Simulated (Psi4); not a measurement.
# C2H7P (SMILES CPC) at MP2/6-311+G(d,p) (density fitting for correlation, ints tolerance 1e-08, sweep point 4)

Aim: the vertical singlet–triplet gap of C2H7P at MP2/6-311+G** (density fitting for correlation, ints tolerance 1e-08, sweep point 4), from 2 runs. 

The calculation is run with Psi4 1.11.

4 further runs of the same task are left out: 4 set aside as unsound or not needed.

### Step 1. The molecule

C2H7P: 10 atoms, total charge 0, spin state singlet. As SMILES, `CPC`. Geometry: relaxed at PBE0-D4/def2-TZVP.

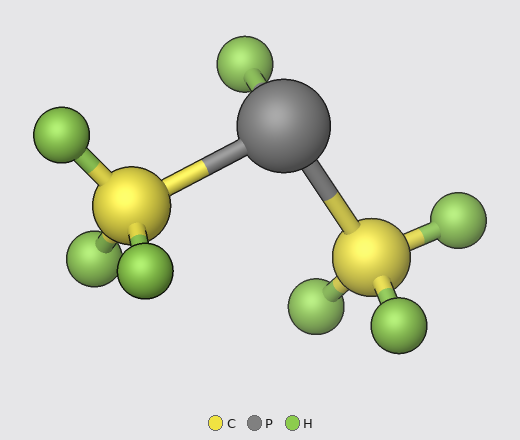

The structure, seen from a chosen angle (carbon yellow, phosphorus grey, hydrogen green).

### Step 2. A single-point energy at MP2/6-311+G(d,p) (density fitting for correlation, ints tolerance 1e-08, sweep point 4)

c2h7p.dat

```
memory 1600 mb

molecule geom {
  0 1
  C     -0.939890     0.562750    -0.912230
  P      0.641740     0.851990    -0.010090
  C      0.649850    -0.610720     1.112180
  H     -1.045210    -0.461770    -1.274720
  H     -1.003490     1.248870    -1.759000
  H     -1.773550     0.787080    -0.243020
  H      1.509100     0.316840    -1.001430
  H     -0.090800    -0.454900     1.899770
  H      1.627440    -0.693200     1.591080
  H      0.424820    -1.546950     0.597430
  symmetry c1
}

set globals {
  basis 6-311+G**
  puream true
  scf_type direct
  num_frozen_docc 7
  ints_tolerance 1e-08
  maxiter 60
}

e_tot, wfn = energy("mp2", return_wfn=True)
```

On the command line:

```bash
psi4 -i c2h7p.dat -o c2h7p.out -n 1
```

c2h7p.out, shortened:

```text
[...]
  Running in c1 symmetry.
[...]
  Nuclear repulsion =  113.554273228742375
[...]
  Multiplicity = 1
[...]
  Nalpha       = 17
  Nbeta        = 17
[...]
    Number of basis functions: 116
[...]
   @DF-RHF iter   1:  -420.44535682423708   -4.67759e-01   4.06779e-03 ADIIS/DIIS
[...]
   @RHF iter  15:  -420.57338580725627   -2.27374e-12   2.86906e-09 DIIS
[...]
    Orbital Energies [Eh]
    ---------------------
    Doubly Occupied:
       1A    -79.931789     2A    -11.224001     3A    -11.223992
       4A     -7.474483     5A     -5.368836     6A     -5.368756
       7A     -5.367425     8A     -1.004684     9A     -0.937920
      10A     -0.751822    11A     -0.593816    12A     -0.585587
      13A     -0.557520    14A     -0.553646    15A     -0.473160
      16A     -0.464057    17A     -0.343263
[...]
  @RHF Final Energy:  -420.57338580725627
   => Energetics <=
    Nuclear Repulsion Energy =            113.5542732287423746
    One-Electron Energy =                -803.8058049155556546
    Two-Electron Energy =                 269.6781458795569506
    Total Energy =                       -420.5733858072562725
[...]
 Multipole Moments:
 ------------------------------------------------------------------------------------
     Multipole            Electronic (a.u.)      Nuclear  (a.u.)        Total (a.u.)
 ------------------------------------------------------------------------------------
 L = 1.  Multiply by 2.5417464519 to convert [e a0] to [Debye]
 Dipole X            :          2.1457626           -2.3793677           -0.2336051
 Dipole Y            :          3.3424221           -3.8119923           -0.4695702
 Dipole Z            :          0.2524124           -0.3411502           -0.0887377
 Magnitude           :                                                    0.5319228
[...]
```

Run time: 13 s. Hardware: 1 thread of Intel Xeon at 2.70GHz, shared host; peak memory 0.26 GiB.

### Step 3. The triplet at the same level

input.dat

```
memory 1.6 GB

molecule {
  0 3
  C     -0.939890     0.562750    -0.912230
  P      0.641740     0.851990    -0.010090
  C      0.649850    -0.610720     1.112180
  H     -1.045210    -0.461770    -1.274720
  H     -1.003490     1.248870    -1.759000
  H     -1.773550     0.787080    -0.243020
  H      1.509100     0.316840    -1.001430
  H     -0.090800    -0.454900     1.899770
  H      1.627440    -0.693200     1.591080
  H      0.424820    -1.546950     0.597430
  symmetry c1
}

set basis 6-311+G**
set reference uhf
set puream true
set scf_type direct
set num_frozen_docc 7
set ints_tolerance 1e-08
set maxiter 100

energy_value, wavefunction = energy('mp2', return_wfn=True)
print_variables()
```

On the command line:

```bash
psi4 input.dat output.dat -n 1
```

output.dat, shortened:

```text
[...]
  Running in c1 symmetry.
[...]
  Nuclear repulsion =  113.554273228742375
[...]
  Multiplicity = 3
[...]
  Nalpha       = 18
  Nbeta        = 16
[...]
    Number of basis functions: 116
[...]
   @DF-UHF iter   1:  -420.22030929274564   -2.42711e-01   4.33119e-03 ADIIS/DIIS
[...]
   @UHF iter  27:  -420.38326611528311   -1.34719e-11   4.69833e-09 DIIS
[...]
   @S^2 Observed:                2.009013542E+00
[...]
    Orbital Energies [Eh]
    ---------------------
    Alpha Occupied:
       1A    -80.029352     2A    -11.240490     3A    -11.240475
       4A     -7.565109     5A     -5.468991     6A     -5.459325
       7A     -5.457657     8A     -1.048585     9A     -0.966475
      10A     -0.815612    11A     -0.627683    12A     -0.608271
      13A     -0.588155    14A     -0.573694    15A     -0.512516
      16A     -0.505604    17A     -0.472675    18A     -0.124923
    Alpha Virtual:
      19A      0.044242    20A      0.069458    21A      0.075106
      22A      0.098529    23A      0.099035    24A      0.110132
      25A      0.116685    26A      0.119277    27A      0.126112
[...]
  @UHF Final Energy:  -420.38326611528311
   => Energetics <=
    Nuclear Repulsion Energy =            113.5542732287423746
    One-Electron Energy =                -802.1856069871453201
    Two-Electron Energy =                 268.2480676431197821
    Total Energy =                       -420.3832661152831065
  UHF NO Occupations:
  HONO-2 :   16  A 1.9981774
  HONO-1 :   17  A 1.0000000
[...]
 Multipole Moments:
 ------------------------------------------------------------------------------------
     Multipole            Electronic (a.u.)      Nuclear  (a.u.)        Total (a.u.)
 ------------------------------------------------------------------------------------
 L = 1.  Multiply by 2.5417464519 to convert [e a0] to [Debye]
 Dipole X            :          1.8509171           -2.3793677           -0.5284506
 Dipole Y            :          3.1773875           -3.8119923           -0.6346048
 Dipole Z            :          0.3881447           -0.3411502            0.0469946
 Magnitude           :                                                    0.8271589
[...]
```

It took 19 s on 1 thread of Intel Xeon at 2.70GHz, shared host; peak memory 0.26 GiB.

### Step 4. Outcome

Level: MP2/6-311+G** (density fitting for correlation, ints tolerance 1e-08, sweep point 4), 7 core orbitals frozen.

| quantity | value |
| --- | --- |
| singlet: total energy | -421.01235 Eh |
| singlet: HOMO energy (Hartree–Fock orbitals) | -9.34 eV |
| singlet: LUMO energy (Hartree–Fock orbitals) | 1.61 eV |
| singlet: HOMO–LUMO gap (Hartree–Fock orbitals) | 10.95 eV |
| singlet: correlation energy (7 core orbitals frozen) | -439.0 mEh |
| triplet: total energy | -420.81042 Eh |
| triplet: HOMO energy (Hartree–Fock orbitals) (highest over α and β) | -3.40 eV |
| triplet: LUMO energy (Hartree–Fock orbitals) (lowest over α and β) | -0.57 eV |
| triplet: correlation energy (7 core orbitals frozen) | -427.2 mEh |
| triplet: ⟨S²⟩ of the reference determinant | 2.009 |
| vertical energy of the triplet above the singlet | 5.495 eV |

In words: At this shape the triplet lies 5.49 eV (127 kcal/mol) above the singlet.
